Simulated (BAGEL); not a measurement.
# SiH3 (silyl radical): ROHF/6-31G(d) (density fitting with cc-pvqz-jkfit, spherical functions)

Aim: the energy change on altering one bond length of SiH3 (silyl radical) at ROHF/6-31G* (density fitting with cc-pvqz-jkfit, spherical functions), from 2 runs. 

The results are computed with BAGEL 1.2.2.

8 further runs of the same task are left out: 8 set aside as unsound or not needed.

## Step 1: The structure to begin with

SiH3 has 4 atoms, charge 0, and is taken as a doublet. As SMILES, `[SiH3]`. The shape is that of a PBE0-D4/def2-TZVP optimisation.

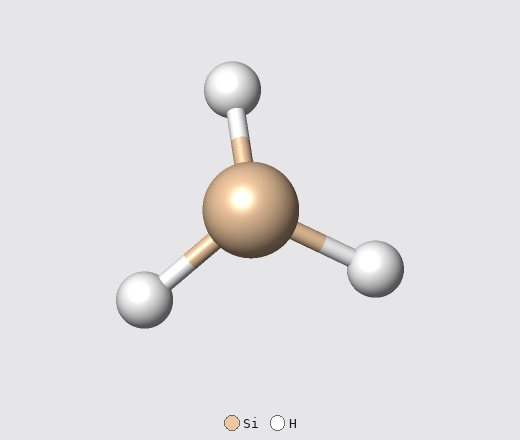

Viewed from a chosen angle; silicon light orange, hydrogen white.

## Step 2: The energy at ROHF/6-31G(d) (density fitting with cc-pvqz-jkfit, spherical functions)

Contents of job.json:

```json
{ "bagel": [

{
  "title": "molecule",
  "basis": "6-31gs.json",
  "df_basis": "cc-pvqz-jkfit",
  "angstrom": true,
  "geometry": [
    { "atom": "Si", "xyz": [       0.293780,      -0.026900,      -0.164030 ] },
    { "atom": "H", "xyz": [       0.559150,       0.665300,       1.123900 ] },
    { "atom": "H", "xyz": [      -0.224040,      -1.401650,       0.060130 ] },
    { "atom": "H", "xyz": [      -0.628890,       0.763250,      -1.019990 ] }
  ]
},

{ "title": "rohf", "nopen": 1 },

{ "title": "print", "file": "orbitals.molden", "orbitals": true }

]}
```

The basis set 6-31G* is read from a file made from the Basis Set Exchange's data (not shown).

Run with:

```bash
BAGEL_NUM_THREADS=1 BAGEL job.json > job.out
```

The program printed:

```text
* using 1 threads per process

  ===============================================================
  ===============================================================

  *** Geometry ***

  { "atom" : "Si", "xyz" : [      0.555164,     -0.050834,     -0.309972 ] },
  { "atom" : "H", "xyz" : [      1.056640,      1.257235,      2.123863 ] },
  { "atom" : "H", "xyz" : [     -0.423374,     -2.648735,      0.113629 ] },
  { "atom" : "H", "xyz" : [     -1.188430,      1.442333,     -1.927502 ] },

  Number of auxiliary basis functions:      301

  Since a DF basis is specified, we compute 2- and 3-index integrals:
    o Being stored without compression. Storage requirement is 0.001 GB

  Number of basis functions:       24
  Number of electrons      :       17

    * METHOD: MOLECULE                             0.05

  *** Open-shell HF ***

  === Nuclear Repulsion ===
    15.6032960057

      * DIIS with orbital gradients will be used.

  === ROHF iteration (6-31gs.json) ===
      0       -290.57990248          0.02763138           0.02
      1       -290.60064465          0.00844078           0.01
      2       -290.60300925          0.00328124           0.01
      3       -290.60355194          0.00079221           0.01
      4       -290.60365202          0.00013918           0.01
      5       -290.60367867          0.00002405           0.02
      6       -290.60368348          0.00000546           0.01
      7       -290.60368418          0.00000133           0.01
      8       -290.60368429          0.00000018           0.02
      9       -290.60368434          0.00000004           0.02
     10       -290.60368434          0.00000001           0.02
    * SCF iteration converged.

    * S^2 (ROHF) is 0.7500

    * Permanent dipole moment:
           (   -0.059678,     0.005467,     0.033330) a.u.

    * METHOD: ROHF                                 0.22

    * METHOD: PRINT                                0.00

  ===============================================================
```

It took 0.45 s on 1 thread of Arm Neoverse V1, shared host.

## Step 3: The distorted shape

Contents of input.json:

```json
{ "bagel": [

{
  "title": "molecule",
  "basis": "6-31gs.json",
  "df_basis": "cc-pvqz-jkfit",
  "angstrom": true,
  "geometry": [
    { "atom": "Si", "xyz": [    0.449142,    0.385566,   -0.231285 ] },
    { "atom": "H", "xyz": [    0.714512,    1.077766,    1.056645 ] },
    { "atom": "H", "xyz": [   -0.224040,   -1.401650,    0.060130 ] },
    { "atom": "H", "xyz": [   -0.473528,    1.175716,   -1.087245 ] }
  ]
},
{ "title": "rohf", "nopen": 1 },
{ "title": "print", "file": "orbitals.molden", "orbitals": true }

]}
```

The basis set 6-31G* is read from a file made from the Basis Set Exchange's data (not shown).

Run with:

```bash
BAGEL_NUM_THREADS=1 BAGEL input.json > input.out
```

The program printed:

```text
* using 1 threads per process

  ===============================================================
  ===============================================================

  *** Geometry ***

  { "atom" : "Si", "xyz" : [      0.848755,      0.728614,     -0.437065 ] },
  { "atom" : "H", "xyz" : [      1.350232,      2.036683,      1.996770 ] },
  { "atom" : "H", "xyz" : [     -0.423374,     -2.648735,      0.113629 ] },
  { "atom" : "H", "xyz" : [     -0.894838,      2.221781,     -2.054595 ] },

  Number of auxiliary basis functions:      301

  Since a DF basis is specified, we compute 2- and 3-index integrals:
    o Being stored without compression. Storage requirement is 0.001 GB

  Number of basis functions:       24
  Number of electrons      :       17

    * METHOD: MOLECULE                             0.07

  *** Open-shell HF ***

  === Nuclear Repulsion ===
    14.3949704851

      * DIIS with orbital gradients will be used.

  === ROHF iteration (6-31gs.json) ===
      0       -290.53667746          0.02627894           0.02
      1       -290.55816829          0.00829241           0.01
      2       -290.56079569          0.00329647           0.01
      3       -290.56143671          0.00085401           0.01
      4       -290.56155806          0.00024121           0.01
      5       -290.56158486          0.00003840           0.02
      6       -290.56159415          0.00000742           0.01
      7       -290.56159533          0.00000183           0.01
      8       -290.56159547          0.00000064           0.01
      9       -290.56159550          0.00000021           0.01
     10       -290.56159552          0.00000006           0.02
     11       -290.56159552          0.00000003           0.02
     12       -290.56159552          0.00000001           0.02
    * SCF iteration converged.

    * S^2 (ROHF) is 0.7500

    * Permanent dipole moment:
           (   -0.176493,    -0.348616,     0.081887) a.u.

    * METHOD: ROHF                                 0.25

    * METHOD: PRINT                                0.00

  ===============================================================
```

It took 0.49 s on 1 thread of Arm Neoverse V1, shared host.

## Step 4: Results

Level: ROHF/6-31G* (density fitting with cc-pvqz-jkfit, spherical functions).

| quantity | value |
| --- | --- |
| first shape: total energy | -290.60368 Eh |
| first shape: dipole moment | 0.17 D |
| first shape: ⟨S²⟩ | 0.750 |
| distorted shape: total energy | -290.56160 Eh |
| distorted shape: dipole moment | 1.01 D |
| distorted shape: ⟨S²⟩ | 0.750 |
| energy change with the Si1–H3 bond stretched from 1.486 to 1.932 Å | 1.145 eV |

In words: With the Si1–H3 bond stretched from 1.486 to 1.932 Å the energy rises by 1.15 eV (26 kcal/mol). The first shape isn't relaxed at this level, so the change isn't measured from a minimum.
